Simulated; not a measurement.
H₅NSi···H₂O

The calculation's input:

```
crystal:
  periodic: [false, false, false]
  atoms:
    - { symbol: Si, position_ang: [-0.095585, 0.206869, 0.182136] }
    - { symbol: "N", position_ang: [-0.053069, 0.083716, 1.975758] }
    - { symbol: H, position_ang: [-0.959581, 0.159005, 2.430712] }
    - { symbol: H, position_ang: [0.575852, 0.749624, 2.418154] }
    - { symbol: H, position_ang: [1.288844, 0.314853, -0.321365] }
    - { symbol: H, position_ang: [-0.819216, 1.443271, -0.263803] }
    - { symbol: H, position_ang: [-0.869716, -0.930159, -0.372518] }
    - { symbol: O, position_ang: [1.344063, -2.231897, 0.756656] }
    - { symbol: H, position_ang: [0.704116, -2.940817, 0.59786] }
    - { symbol: H, position_ang: [1.056991, -1.843766, 1.619411] }
basis:
  gaussian: { orbitals: "6-31G*" }
hamiltonian:
  xc: b3lyp
relax:
  f_tol: 0.03
  max_steps: 50
output:
  orbitals: {}
```

Run with:

```sh
dft run input.yaml --threads 1 --pin off --max-ram 2048MiB --backend cpu --events-out ev --progress --plain --runs-dir out
```

The fields are those of the run's last geometry, not of the input's.

Theory: RKS B3LYP/6-31G*.

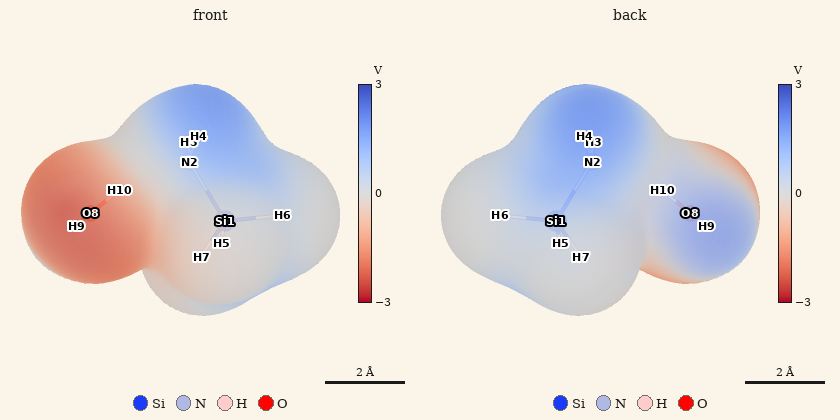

Figure 1. The molecular electrostatic potential painted on the density surface at 0.001 e/bohr³, seen from the front and from behind; red is negative and blue positive.

**Where is the surface potential most negative and most positive?**

The most negative region (about −2.1 V) lies over O8, the most positive (about +1.7 V) over H3. O8 is a likely acceptor of a hydrogen bond.

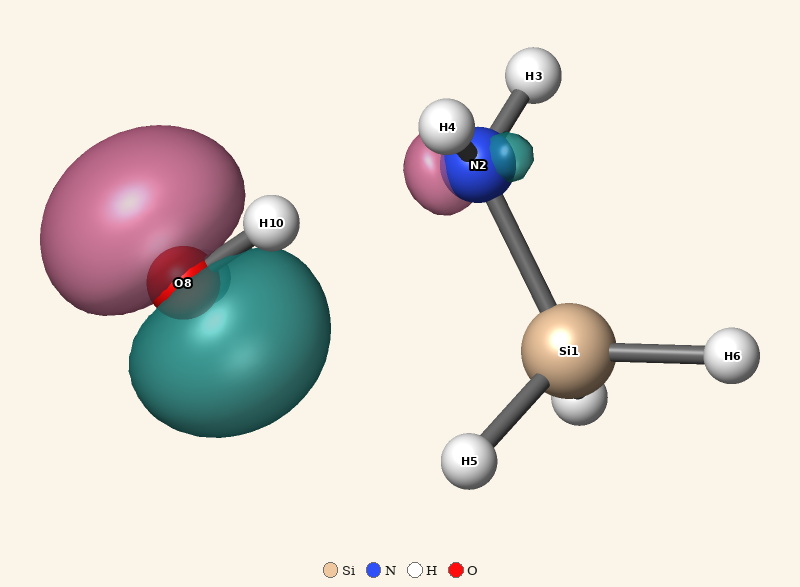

Figure 2. The HOMO at ±0.15 Å⁻³ᐟ² (teal and pink are the two phases), seen at a tilt.

**Describe this orbital and give its energy.**

Its weight (Hirshfeld) is mainly on O8 (about 85 %); largely a lone pair of O8. Its energy is −7.18 eV.

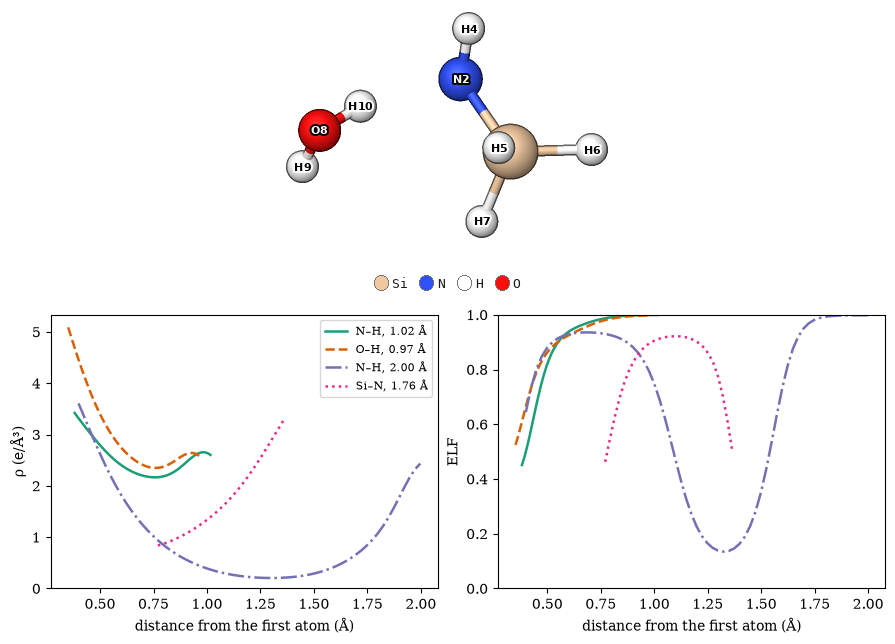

Figure 3. Total electron density and ELF along straight lines between neighbouring atoms. The curves leave out the atomic cores. The structure is drawn too.

**What kind of bonding do the profiles show?**

N–H (1.02 Å): ρ is about 2.8 e/Å³ halfway; the ELF climbs to about 1 towards the hydrogen, as it does in any bond to H (an ordinary covalent bond to hydrogen).
O–H (0.97 Å): ρ is about 3.5 e/Å³ halfway; the ELF climbs to about 1 towards the hydrogen: a covalent bond by its length.
N2···H10 (2.00 Å): the density falls to about 0.2 e/Å³ on the way; the ELF dips to about 0.15 between them; a closed-shell contact with the geometry of a hydrogen bond.
Si–N (1.76 Å): the density is about 1 e/Å³ at the midpoint; the ELF peaks at about 0.90 between the atoms, as expected for a shared but strongly polarised pair.

Cost: the B3LYP/6-31G* relaxation behind this (10 atoms in its input) took 25 s of wall time on one thread of Arm Neoverse V1, with a peak memory of 0.13 GiB. The host was shared, so the time is rough. The program was a development build.
